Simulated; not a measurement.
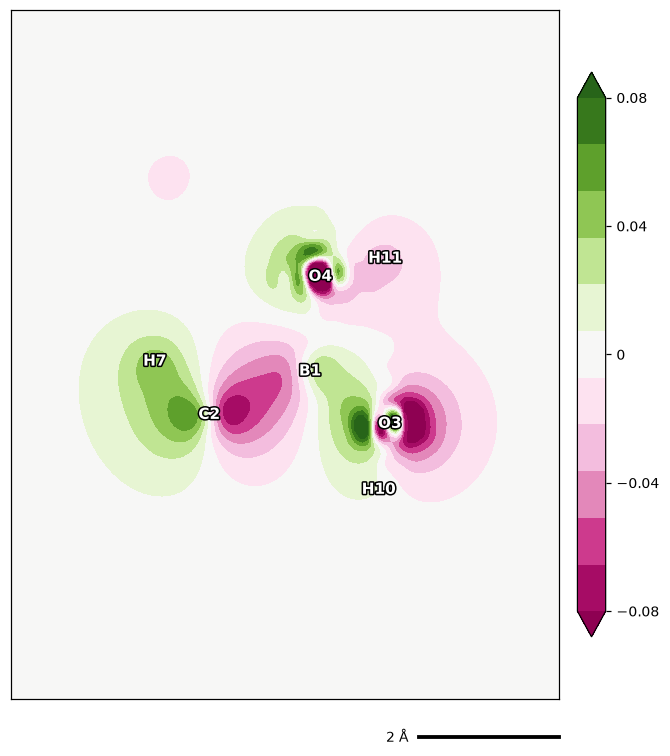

Figure. CH5BO2···AsH3. The HOMO−1 on the plane of atoms B1, O4 and H11 (values in Å⁻³ᐟ²; the overall sign is arbitrary).

The reactant side of a reaction path; geometry: PBE0-D4/def2-TZVP.

These are results of an electronic-structure code, RKS PBE0-D4/def2-TZVPP, not measurements.

The calculation's input:

```
crystal:
  periodic: [false, false, false]
  atoms:
    - {symbol: B, position_ang: [-1.010338, -0.762466, -0.275309]}
    - {symbol: C, position_ang: [-0.244485, -1.180951, 1.030213]}
    - {symbol: O, position_ang: [-1.452227, -1.660690, -1.212002]}
    - {symbol: O, position_ang: [-1.255579, 0.555645, -0.521565]}
    - {symbol: H, position_ang: [1.901336, 0.953741, -0.422071]}
    - {symbol: As, position_ang: [1.466860, 2.381352, -0.714906]}
    - {symbol: H, position_ang: [-0.040346, -0.326461, 1.675954]}
    - {symbol: H, position_ang: [-0.811890, -1.916976, 1.608694]}
    - {symbol: H, position_ang: [0.714159, -1.649865, 0.784503]}
    - {symbol: H, position_ang: [-1.253978, -2.571809, -0.990696]}
    - {symbol: H, position_ang: [-1.715540, 0.686944, -1.356336]}
    - {symbol: H, position_ang: [2.820253, 2.936715, -0.282392]}
    - {symbol: H, position_ang: [0.881776, 2.554921, 0.675815]}
basis:
  gaussian: {orbitals: def2-TZVPP}
hamiltonian: {xc: pbe0, dispersion: d4}
output: {orbitals: {seedname: orbitals}}
```

Run with:

```sh
dft run in.yaml --threads 8 --pin off --events-out ev --progress --plain --max-ram 19148MiB
```

What is the character of this orbital?

It lies mainly on O4 (about 40 %) and O3 (about 35 %); largely a combination of lone pairs on O4 and O3. Its energy is −9.26 eV.

The PBE0-D4/def2-TZVPP run behind this (13 atoms in its input) took 2.4 s on 8 threads of Arm Neoverse V1. The host was shared with other jobs. The program was a development build.
